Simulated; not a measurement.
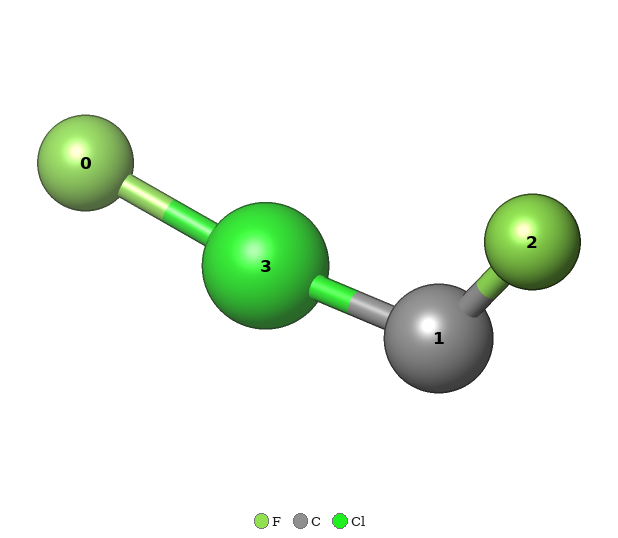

Starting geometry of the run. Atoms are numbered from 0, in the order of the input.

Input:

```yaml
crystal:
  periodic: [false, false, false]
  atoms:
    - {symbol: F, position_ang: [0.686074, 2.961005, -0.746269]}
    - {symbol: C, position_ang: [-0.012535, -0.066097, 0.026428]}
    - {symbol: F, position_ang: [0.763713, -0.613843, 0.831671]}
    - {symbol: Cl, position_ang: [0.266201, 1.407259, -0.561935]}
basis:
  gaussian: {orbitals: def2-SVP}
total_charge: 1
hamiltonian: {xc: pbe, dispersion: d4}
relax: {f_tol: 0.03, max_steps: 250}
```

It was started with:

```sh
dft run in.yaml --threads 2 --pin off --events-out ev --progress --plain --max-ram 4352MiB
```

Result (its end):

```
649 factors; their error is unknown
mean field -18957.97543177 eV, -696.6927469404 hartree, gradient 2.0e-5 eV, S^2 0.000000; 1 other end points of the search recorded, 0 dependent functions left out
the calculation of the forces begins
reference -18957.97544577 eV, -696.6927474548 hartree; 20, 20 occupied and 40, 40 virtual orbitals, 649 factors
Total energy: -18958.02411421 eV, -696.6945359868 hartree
Atom 0 at     0.797866     2.973906    -0.700567 Å, force    -0.003460    -0.004455    -0.001118 eV/Å
Atom 1 at     0.087879    -0.067180     0.034668 Å, force     0.005940    -0.000040     0.004810 eV/Å
Atom 2 at     0.772978    -0.637642     0.875879 Å, force    -0.003899    -0.003888    -0.001492 eV/Å
Atom 3 at     0.044730     1.419240    -0.660085 Å, force     0.001418     0.008383    -0.002199 eV/Å
Dipole moment:    -0.148898    -0.632785     0.151984 e Å
```

Cost: the run behind this (4 atoms in its input) needed 5.5 s on 2 threads of Arm Neoverse V1. The host was shared, so the time is rough. The program was a development build.
